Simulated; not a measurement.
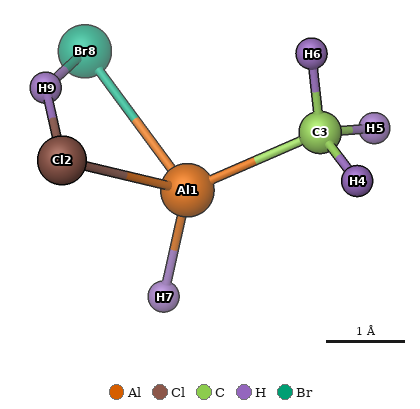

The input geometry (ball-and-stick view, seen at a tilt; atoms are numbered from 1 in the order of the input). Sticks mark near contacts.

CH$_{5}$AlBrCl: molecular dynamics (part 1 of 5)

CH$_{5}$AlBrCl, computed with RKS PBE0-D4/def2-SVP.

It belongs to a series of runs on one base structure; here: dynamics from the highest image of the converged band. Figures and captions count atoms from 1; the log counts them from 0 in places.

Input:
```yaml
crystal:
  periodic: [false, false, false]
  atoms:
    - { symbol: Al, position_ang: [0.007704, 0.301319, -0.019167] }
    - { symbol: Cl, position_ang: [0.174058, -0.166054, 2.241055] }
    - { symbol: C, position_ang: [1.705369, 0.005375, -0.913175] }
    - { symbol: H, position_ang: [1.90088, -1.072259, -1.044405] }
    - { symbol: H, position_ang: [1.712478, 0.464678, -1.915371] }
    - { symbol: H, position_ang: [2.545017, 0.430577, -0.341192] }
    - { symbol: H, position_ang: [-1.451234, -0.041881, -0.514226] }
    - { symbol: Br, position_ang: [-0.047555, 2.675223, 0.857152] }
    - { symbol: H, position_ang: [0.079484, 1.430224, 1.950329] }
basis:
  gaussian: { orbitals: def2-SVP }
hamiltonian:
  xc: pbe0
  dispersion: d4
md:
  timestep: 0.5
  n_steps: 200
  ensemble: nve
  temperature: 100.0
  initial_velocities: maxwell_boltzmann
  seed: 8865
```

Machine: 2 threads of Arm Neoverse V1, 24 GiB of memory available, shared host.

Run as:
```bash
dft run input.yaml --threads 2 --pin off --max-ram 3072MiB --backend cpu --events-out ev --progress --plain --runs-dir out
```

Log:
```
Engine: dft, aarch64-unknown-linux-gnu
Functional definition: PBE0
  parameter a = 0.25
  parameter kappa = 0.804
  parameter beta = 0.06672455060314922
  exchange = (1 - a)*pbe_x(kappa = kappa, mu = beta*pi^2/3) + a*exact_x
  correlation = pbe_c(beta = beta)
1108 factors; integrals over basis functions are off by at most 4.0e-4 eV
mean field evaluation 1: about -90249.8058 eV, gradient 4.4e1 eV
mean field evaluation 2: about -90247.6923 eV, gradient 4.9e1 eV
mean field evaluation 4: about -90254.5675 eV, gradient 1.0e0 eV
mean field evaluation 8: about -90254.5786 eV, gradient 1.7e-2 eV
mean field -90254.57857843 eV, -3316.7945860066 hartree, gradient 8.5e-6 eV, S^2 0.000000; 0 other end points of the search recorded, 0 dependent functions left out
the calculation of the forces begins
reference -90254.57860658 eV, -3316.7945870411 hartree; 38, 38 occupied and 69, 69 virtual orbitals, 1108 factors
md step     0: t =     0.00 fs  T =   100.0 K  F+E_penalty+E_count = -90254.76453395 eV  E_kin = 0.090482 eV  conserved = -90254.67405195 eV  (25 SCF iters)
these checks for a lower state are left out or cut short: starts, cluster_reference, orbital_swaps, neighbouring_geometries, increment
1108 factors; integrals over basis functions are off by at most 4.0e-4 eV
mean field evaluation 16: about -90254.5679 eV, gradient 4.8e-1 eV
mean field -90254.57756581 eV, -3316.7945487934 hartree, gradient 2.1e-5 eV, S^2 0.000000; 0 other end points of the search recorded, 0 dependent functions left out
the calculation of the forces begins
reference -90254.57759395 eV, -3316.7945498277 hartree; 38, 38 occupied and 69, 69 virtual orbitals, 1108 factors
md step     1: t =     0.50 fs  T =    98.9 K  F+E_penalty+E_count = -90254.76352873 eV  E_kin = 0.089490 eV  conserved = -90254.67403846 eV  (22 SCF iters)
[... from here on the SCF iterations and repeated set-up lines of each step are left out, up to the last step ...]
md step     2: t =     1.00 fs  T =    95.8 K  F+E_penalty+E_count = -90254.76065367 eV  E_kin = 0.086648 eV  conserved = -90254.67400582 eV  (22 SCF iters)
md step     3: t =     1.50 fs  T =    91.1 K  F+E_penalty+E_count = -90254.75641527 eV  E_kin = 0.082452 eV  conserved = -90254.67396360 eV  (22 SCF iters)
md step     4: t =     2.00 fs  T =    85.7 K  F+E_penalty+E_count = -90254.75147287 eV  E_kin = 0.077550 eV  conserved = -90254.67392325 eV  (22 SCF iters)
md step     5: t =     2.50 fs  T =    80.2 K  F+E_penalty+E_count = -90254.74646135 eV  E_kin = 0.072567 eV  conserved = -90254.67389424 eV  (22 SCF iters)
md step     6: t =     3.00 fs  T =    75.1 K  F+E_penalty+E_count = -90254.74184085 eV  E_kin = 0.067959 eV  conserved = -90254.67388186 eV  (23 SCF iters)
md step     7: t =     3.50 fs  T =    70.7 K  F+E_penalty+E_count = -90254.73781198 eV  E_kin = 0.063926 eV  conserved = -90254.67388614 eV  (23 SCF iters)
md step     8: t =     4.00 fs  T =    66.8 K  F+E_penalty+E_count = -90254.73431492 eV  E_kin = 0.060413 eV  conserved = -90254.67390223 eV  (23 SCF iters)
md step     9: t =     4.50 fs  T =    63.2 K  F+E_penalty+E_count = -90254.73110678 eV  E_kin = 0.057185 eV  conserved = -90254.67392159 eV  (23 SCF iters)
md step    10: t =     5.00 fs  T =    59.6 K  F+E_penalty+E_count = -90254.72789338 eV  E_kin = 0.053958 eV  conserved = -90254.67393506 eV  (23 SCF iters)
md step    11: t =     5.50 fs  T =    55.9 K  F+E_penalty+E_count = -90254.72447316 eV  E_kin = 0.050538 eV  conserved = -90254.67393553 eV  (23 SCF iters)
md step    12: t =     6.00 fs  T =    51.9 K  F+E_penalty+E_count = -90254.72084784 eV  E_kin = 0.046927 eV  conserved = -90254.67392052 eV  (23 SCF iters)
md step    13: t =     6.50 fs  T =    47.9 K  F+E_penalty+E_count = -90254.71725912 eV  E_kin = 0.043365 eV  conserved = -90254.67389363 eV  (23 SCF iters)
md step    14: t =     7.00 fs  T =    44.5 K  F+E_penalty+E_count = -90254.71413071 eV  E_kin = 0.040267 eV  conserved = -90254.67386395 eV  (23 SCF iters)
md step    15: t =     7.50 fs  T =    42.1 K  F+E_penalty+E_count = -90254.71192716 eV  E_kin = 0.038085 eV  conserved = -90254.67384244 eV  (22 SCF iters)
md step    16: t =     8.00 fs  T =    41.0 K  F+E_penalty+E_count = -90254.71097961 eV  E_kin = 0.037141 eV  conserved = -90254.67383871 eV  (22 SCF iters)
md step    17: t =     8.50 fs  T =    41.4 K  F+E_penalty+E_count = -90254.71134308 eV  E_kin = 0.037487 eV  conserved = -90254.67385564 eV  (22 SCF iters)
md step    18: t =     9.00 fs  T =    43.0 K  F+E_penalty+E_count = -90254.71275137 eV  E_kin = 0.038863 eV  conserved = -90254.67388870 eV  (22 SCF iters)
md step    19: t =     9.50 fs  T =    45.1 K  F+E_penalty+E_count = -90254.71469017 eV  E_kin = 0.040763 eV  conserved = -90254.67392673 eV  (22 SCF iters)
md step    20: t =    10.00 fs  T =    47.1 K  F+E_penalty+E_count = -90254.71656543 eV  E_kin = 0.042608 eV  conserved = -90254.67395743 eV  (22 SCF iters)
md step    21: t =    10.50 fs  T =    48.5 K  F+E_penalty+E_count = -90254.71789666 eV  E_kin = 0.043925 eV  conserved = -90254.67397142 eV  (22 SCF iters)
md step    22: t =    11.00 fs  T =    49.2 K  F+E_penalty+E_count = -90254.71846356 eV  E_kin = 0.044498 eV  conserved = -90254.67396570 eV  (25 SCF iters)
md step    23: t =    11.50 fs  T =    49.1 K  F+E_penalty+E_count = -90254.71835377 eV  E_kin = 0.044410 eV  conserved = -90254.67394418 eV  (22 SCF iters)
md step    24: t =    12.00 fs  T =    48.6 K  F+E_penalty+E_count = -90254.71790334 eV  E_kin = 0.043988 eV  conserved = -90254.67391577 eV  (22 SCF iters)
md step    25: t =    12.50 fs  T =    48.3 K  F+E_penalty+E_count = -90254.71755939 eV  E_kin = 0.043669 eV  conserved = -90254.67389061 eV  (22 SCF iters)
md step    26: t =    13.00 fs  T =    48.5 K  F+E_penalty+E_count = -90254.71771869 eV  E_kin = 0.043841 eV  conserved = -90254.67387735 eV  (22 SCF iters)
md step    27: t =    13.50 fs  T =    49.4 K  F+E_penalty+E_count = -90254.71859312 eV  E_kin = 0.044713 eV  conserved = -90254.67388003 eV  (23 SCF iters)
md step    28: t =    14.00 fs  T =    51.1 K  F+E_penalty+E_count = -90254.72014228 eV  E_kin = 0.046244 eV  conserved = -90254.67389797 eV  (23 SCF iters)
md step    29: t =    14.50 fs  T =    53.2 K  F+E_penalty+E_count = -90254.72208514 eV  E_kin = 0.048159 eV  conserved = -90254.67392578 eV  (23 SCF iters)
md step    30: t =    15.00 fs  T =    55.3 K  F+E_penalty+E_count = -90254.72398500 eV  E_kin = 0.050030 eV  conserved = -90254.67395502 eV  (23 SCF iters)
md step    31: t =    15.50 fs  T =    56.8 K  F+E_penalty+E_count = -90254.72538247 eV  E_kin = 0.051406 eV  conserved = -90254.67397672 eV  (23 SCF iters)
md step    32: t =    16.00 fs  T =    57.4 K  F+E_penalty+E_count = -90254.72593973 eV  E_kin = 0.051956 eV  conserved = -90254.67398326 eV  (23 SCF iters)
md step    33: t =    16.50 fs  T =    57.0 K  F+E_penalty+E_count = -90254.72555856 eV  E_kin = 0.051587 eV  conserved = -90254.67397154 eV  (23 SCF iters)
md step    34: t =    17.00 fs  T =    55.8 K  F+E_penalty+E_count = -90254.72443174 eV  E_kin = 0.050488 eV  conserved = -90254.67394337 eV  (23 SCF iters)
md step    35: t =    17.50 fs  T =    54.3 K  F+E_penalty+E_count = -90254.72300874 eV  E_kin = 0.049102 eV  conserved = -90254.67390641 eV  (23 SCF iters)
md step    36: t =    18.00 fs  T =    53.1 K  F+E_penalty+E_count = -90254.72187398 eV  E_kin = 0.048002 eV  conserved = -90254.67387185 eV  (23 SCF iters)
md step    37: t =    18.50 fs  T =    52.7 K  F+E_penalty+E_count = -90254.72157239 eV  E_kin = 0.047722 eV  conserved = -90254.67385054 eV  (23 SCF iters)
md step    38: t =    19.00 fs  T =    53.7 K  F+E_penalty+E_count = -90254.72244056 eV  E_kin = 0.048592 eV  conserved = -90254.67384888 eV  (23 SCF iters)
md step    39: t =    19.50 fs  T =    56.0 K  F+E_penalty+E_count = -90254.72450713 eV  E_kin = 0.050641 eV  conserved = -90254.67386640 eV  (23 SCF iters)
md step    40: t =    20.00 fs  T =    59.2 K  F+E_penalty+E_count = -90254.72750160 eV  E_kin = 0.053606 eV  conserved = -90254.67389596 eV  (23 SCF iters)
md step    41: t =    20.50 fs  T =    63.0 K  F+E_penalty+E_count = -90254.73096714 eV  E_kin = 0.057041 eV  conserved = -90254.67392609 eV  (23 SCF iters)
md step    42: t =    21.00 fs  T =    66.8 K  F+E_penalty+E_count = -90254.73443274 eV  E_kin = 0.060486 eV  conserved = -90254.67394680 eV  (22 SCF iters)
md step    43: t =    21.50 fs  T =    70.3 K  F+E_penalty+E_count = -90254.73757170 eV  E_kin = 0.063619 eV  conserved = -90254.67395261 eV  (22 SCF iters)
md step    44: t =    22.00 fs  T =    73.3 K  F+E_penalty+E_count = -90254.74029026 eV  E_kin = 0.066346 eV  conserved = -90254.67394385 eV  (22 SCF iters)
md step    45: t =    22.50 fs  T =    76.0 K  F+E_penalty+E_count = -90254.74272107 eV  E_kin = 0.068795 eV  conserved = -90254.67392621 eV  (25 SCF iters)
md step    46: t =    23.00 fs  T =    78.7 K  F+E_penalty+E_count = -90254.74513468 eV  E_kin = 0.071226 eV  conserved = -90254.67390850 eV  (22 SCF iters)
md step    47: t =    23.50 fs  T =    81.7 K  F+E_penalty+E_count = -90254.74780834 eV  E_kin = 0.073910 eV  conserved = -90254.67389815 eV  (23 SCF iters)
md step    48: t =    24.00 fs  T =    85.1 K  F+E_penalty+E_count = -90254.75090524 eV  E_kin = 0.077006 eV  conserved = -90254.67389912 eV  (23 SCF iters)
md step    49: t =    24.50 fs  T =    89.0 K  F+E_penalty+E_count = -90254.75440309 eV  E_kin = 0.080490 eV  conserved = -90254.67391305 eV  (23 SCF iters)
md step    50: t =    25.00 fs  T =    93.0 K  F+E_penalty+E_count = -90254.75808311 eV  E_kin = 0.084147 eV  conserved = -90254.67393576 eV  (23 SCF iters)
md step    51: t =    25.50 fs  T =    96.8 K  F+E_penalty+E_count = -90254.76158881 eV  E_kin = 0.087628 eV  conserved = -90254.67396060 eV  (23 SCF iters)
md step    52: t =    26.00 fs  T =   100.1 K  F+E_penalty+E_count = -90254.76452749 eV  E_kin = 0.090547 eV  conserved = -90254.67398016 eV  (23 SCF iters)
md step    53: t =    26.50 fs  T =   102.3 K  F+E_penalty+E_count = -90254.76658855 eV  E_kin = 0.092601 eV  conserved = -90254.67398805 eV  (23 SCF iters)
md step    54: t =    27.00 fs  T =   103.5 K  F+E_penalty+E_count = -90254.76764569 eV  E_kin = 0.093665 eV  conserved = -90254.67398045 eV  (23 SCF iters)
md step    55: t =    27.50 fs  T =   103.7 K  F+E_penalty+E_count = -90254.76781366 eV  E_kin = 0.093855 eV  conserved = -90254.67395890 eV  (24 SCF iters)
md step    56: t =    28.00 fs  T =   103.3 K  F+E_penalty+E_count = -90254.76743117 eV  E_kin = 0.093503 eV  conserved = -90254.67392832 eV  (23 SCF iters)
md step    57: t =    28.50 fs  T =   102.9 K  F+E_penalty+E_count = -90254.76697325 eV  E_kin = 0.093075 eV  conserved = -90254.67389820 eV  (23 SCF iters)
md step    58: t =    29.00 fs  T =   102.8 K  F+E_penalty+E_count = -90254.76690511 eV  E_kin = 0.093027 eV  conserved = -90254.67387851 eV  (23 SCF iters)
md step    59: t =    29.50 fs  T =   103.5 K  F+E_penalty+E_count = -90254.76752872 eV  E_kin = 0.093653 eV  conserved = -90254.67387609 eV  (23 SCF iters)
md step    60: t =    30.00 fs  T =   105.0 K  F+E_penalty+E_count = -90254.76887824 eV  E_kin = 0.094987 eV  conserved = -90254.67389165 eV  (23 SCF iters)
md step    61: t =    30.50 fs  T =   107.0 K  F+E_penalty+E_count = -90254.77070984 eV  E_kin = 0.096791 eV  conserved = -90254.67391920 eV  (23 SCF iters)
md step    62: t =    31.00 fs  T =   109.0 K  F+E_penalty+E_count = -90254.77259422 eV  E_kin = 0.098646 eV  conserved = -90254.67394836 eV  (23 SCF iters)
md step    63: t =    31.50 fs  T =   110.6 K  F+E_penalty+E_count = -90254.77407672 eV  E_kin = 0.100108 eV  conserved = -90254.67396860 eV  (23 SCF iters)
md step    64: t =    32.00 fs  T =   111.5 K  F+E_penalty+E_count = -90254.77484022 eV  E_kin = 0.100867 eV  conserved = -90254.67397335 eV  (23 SCF iters)
md step    65: t =    32.50 fs  T =   111.5 K  F+E_penalty+E_count = -90254.77480729 eV  E_kin = 0.100845 eV  conserved = -90254.67396224 eV  (23 SCF iters)
md step    66: t =    33.00 fs  T =   110.7 K  F+E_penalty+E_count = -90254.77414711 eV  E_kin = 0.100206 eV  conserved = -90254.67394063 eV  (23 SCF iters)
md step    67: t =    33.50 fs  T =   109.7 K  F+E_penalty+E_count = -90254.77319477 eV  E_kin = 0.099278 eV  conserved = -90254.67391661 eV  (25 SCF iters)
md step    68: t =    34.00 fs  T =   108.8 K  F+E_penalty+E_count = -90254.77232483 eV  E_kin = 0.098427 eV  conserved = -90254.67389795 eV  (23 SCF iters)
md step    69: t =    34.50 fs  T =   108.2 K  F+E_penalty+E_count = -90254.77182995 eV  E_kin = 0.097941 eV  conserved = -90254.67388933 eV  (23 SCF iters)
md step    70: t =    35.00 fs  T =   108.3 K  F+E_penalty+E_count = -90254.77184588 eV  E_kin = 0.097954 eV  conserved = -90254.67389164 eV  (23 SCF iters)
md step    71: t =    35.50 fs  T =   108.8 K  F+E_penalty+E_count = -90254.77233722 eV  E_kin = 0.098435 eV  conserved = -90254.67390213 eV  (23 SCF iters)
md step    72: t =    36.00 fs  T =   109.7 K  F+E_penalty+E_count = -90254.77313819 eV  E_kin = 0.099222 eV  conserved = -90254.67391636 eV  (23 SCF iters)
md step    73: t =    36.50 fs  T =   110.6 K  F+E_penalty+E_count = -90254.77402497 eV  E_kin = 0.100096 eV  conserved = -90254.67392916 eV  (23 SCF iters)
md step    74: t =    37.00 fs  T =   111.5 K  F+E_penalty+E_count = -90254.77479715 eV  E_kin = 0.100861 eV  conserved = -90254.67393614 eV  (23 SCF iters)
md step    75: t =    37.50 fs  T =   112.1 K  F+E_penalty+E_count = -90254.77534558 eV  E_kin = 0.101410 eV  conserved = -90254.67393534 eV  (23 SCF iters)
md step    76: t =    38.00 fs  T =   112.5 K  F+E_penalty+E_count = -90254.77568771 eV  E_kin = 0.101761 eV  conserved = -90254.67392693 eV  (23 SCF iters)
md step    77: t =    38.50 fs  T =   112.8 K  F+E_penalty+E_count = -90254.77596194 eV  E_kin = 0.102048 eV  conserved = -90254.67391406 eV  (23 SCF iters)
md step    78: t =    39.00 fs  T =   113.3 K  F+E_penalty+E_count = -90254.77637697 eV  E_kin = 0.102475 eV  conserved = -90254.67390199 eV  (23 SCF iters)
md step    79: t =    39.50 fs  T =   114.1 K  F+E_penalty+E_count = -90254.77712981 eV  E_kin = 0.103234 eV  conserved = -90254.67389599 eV  (24 SCF iters)
md step    80: t =    40.00 fs  T =   115.4 K  F+E_penalty+E_count = -90254.77832185 eV  E_kin = 0.104422 eV  conserved = -90254.67389941 eV  (24 SCF iters)
md step    81: t =    40.50 fs  T =   117.1 K  F+E_penalty+E_count = -90254.77990803 eV  E_kin = 0.105996 eV  conserved = -90254.67391173 eV  (23 SCF iters)
md step    82: t =    41.00 fs  T =   119.1 K  F+E_penalty+E_count = -90254.78170710 eV  E_kin = 0.107779 eV  conserved = -90254.67392813 eV  (23 SCF iters)
md step    83: t =    41.50 fs  T =   121.1 K  F+E_penalty+E_count = -90254.78347539 eV  E_kin = 0.109534 eV  conserved = -90254.67394131 eV  (22 SCF iters)
md step    84: t =    42.00 fs  T =   122.8 K  F+E_penalty+E_count = -90254.78501539 eV  E_kin = 0.111070 eV  conserved = -90254.67394549 eV  (22 SCF iters)
md step    85: t =    42.50 fs  T =   124.1 K  F+E_penalty+E_count = -90254.78626767 eV  E_kin = 0.112329 eV  conserved = -90254.67393849 eV  (23 SCF iters)
md step    86: t =    43.00 fs  T =   125.4 K  F+E_penalty+E_count = -90254.78734407 eV  E_kin = 0.113421 eV  conserved = -90254.67392317 eV  (23 SCF iters)
md step    87: t =    43.50 fs  T =   126.6 K  F+E_penalty+E_count = -90254.78848447 eV  E_kin = 0.114579 eV  conserved = -90254.67390592 eV  (23 SCF iters)
md step    88: t =    44.00 fs  T =   128.3 K  F+E_penalty+E_count = -90254.78995825 eV  E_kin = 0.116064 eV  conserved = -90254.67389396 eV  (23 SCF iters)
md step    89: t =    44.50 fs  T =   130.5 K  F+E_penalty+E_count = -90254.79195481 eV  E_kin = 0.118063 eV  conserved = -90254.67389186 eV  (25 SCF iters)
md step    90: t =    45.00 fs  T =   133.3 K  F+E_penalty+E_count = -90254.79451057 eV  E_kin = 0.120610 eV  conserved = -90254.67390032 eV  (23 SCF iters)
md step    91: t =    45.50 fs  T =   136.6 K  F+E_penalty+E_count = -90254.79749632 eV  E_kin = 0.123580 eV  conserved = -90254.67391634 eV  (23 SCF iters)
md step    92: t =    46.00 fs  T =   140.1 K  F+E_penalty+E_count = -90254.80066198 eV  E_kin = 0.126727 eV  conserved = -90254.67393494 eV  (22 SCF iters)
md step    93: t =    46.50 fs  T =   143.4 K  F+E_penalty+E_count = -90254.80371467 eV  E_kin = 0.129764 eV  conserved = -90254.67395081 eV  (22 SCF iters)
md step    94: t =    47.00 fs  T =   146.4 K  F+E_penalty+E_count = -90254.80640186 eV  E_kin = 0.132442 eV  conserved = -90254.67395980 eV  (23 SCF iters)
md step    95: t =    47.50 fs  T =   148.8 K  F+E_penalty+E_count = -90254.80857780 eV  E_kin = 0.134618 eV  conserved = -90254.67395990 eV  (23 SCF iters)
md step    96: t =    48.00 fs  T =   150.6 K  F+E_penalty+E_count = -90254.81024076 eV  E_kin = 0.136290 eV  conserved = -90254.67395065 eV  (23 SCF iters)
md step    97: t =    48.50 fs  T =   152.1 K  F+E_penalty+E_count = -90254.81153895 eV  E_kin = 0.137605 eV  conserved = -90254.67393372 eV  (23 SCF iters)
md step    98: t =    49.00 fs  T =   153.4 K  F+E_penalty+E_count = -90254.81274167 eV  E_kin = 0.138829 eV  conserved = -90254.67391306 eV  (23 SCF iters)
md step    99: t =    49.50 fs  T =   155.0 K  F+E_penalty+E_count = -90254.81417636 eV  E_kin = 0.140282 eV  conserved = -90254.67389426 eV  (23 SCF iters)
md step   100: t =    50.00 fs  T =   157.2 K  F+E_penalty+E_count = -90254.81613904 eV  E_kin = 0.142256 eV  conserved = -90254.67388327 eV  (23 SCF iters)
md step   101: t =    50.50 fs  T =   160.2 K  F+E_penalty+E_count = -90254.81879857 eV  E_kin = 0.144914 eV  conserved = -90254.67388489 eV  (23 SCF iters)
md step   102: t =    51.00 fs  T =   163.8 K  F+E_penalty+E_count = -90254.82212382 eV  E_kin = 0.148224 eV  conserved = -90254.67390026 eV  (23 SCF iters)
md step   103: t =    51.50 fs  T =   167.9 K  F+E_penalty+E_count = -90254.82586812 eV  E_kin = 0.151942 eV  conserved = -90254.67392588 eV  (23 SCF iters)
md step   104: t =    52.00 fs  T =   172.0 K  F+E_penalty+E_count = -90254.82962731 eV  E_kin = 0.155674 eV  conserved = -90254.67395356 eV  (23 SCF iters)
md step   105: t =    52.50 fs  T =   175.7 K  F+E_penalty+E_count = -90254.83296306 eV  E_kin = 0.158989 eV  conserved = -90254.67397422 eV  (23 SCF iters)
md step   106: t =    53.00 fs  T =   178.6 K  F+E_penalty+E_count = -90254.83554728 eV  E_kin = 0.161567 eV  conserved = -90254.67398071 eV  (23 SCF iters)
md step   107: t =    53.50 fs  T =   180.5 K  F+E_penalty+E_count = -90254.83727458 eV  E_kin = 0.163304 eV  conserved = -90254.67397070 eV  (23 SCF iters)
md step   108: t =    54.00 fs  T =   181.6 K  F+E_penalty+E_count = -90254.83829762 eV  E_kin = 0.164350 eV  conserved = -90254.67394786 eV  (23 SCF iters)
md step   109: t =    54.50 fs  T =   182.4 K  F+E_penalty+E_count = -90254.83897108 eV  E_kin = 0.165051 eV  conserved = -90254.67392022 eV  (23 SCF iters)
md step   110: t =    55.00 fs  T =   183.3 K  F+E_penalty+E_count = -90254.83972723 eV  E_kin = 0.165831 eV  conserved = -90254.67389671 eV  (23 SCF iters)
md step   111: t =    55.50 fs  T =   184.6 K  F+E_penalty+E_count = -90254.84093261 eV  E_kin = 0.167047 eV  conserved = -90254.67388543 eV  (25 SCF iters)
md step   112: t =    56.00 fs  T =   186.6 K  F+E_penalty+E_count = -90254.84276954 eV  E_kin = 0.168880 eV  conserved = -90254.67388946 eV  (23 SCF iters)
```

Run time: the PBE0-D4/def2-SVP dynamics run behind this (9 atoms in its input) took 9.7 min of wall time on 2 threads of Arm Neoverse V1. The machine was shared with other jobs. The program was a development build.
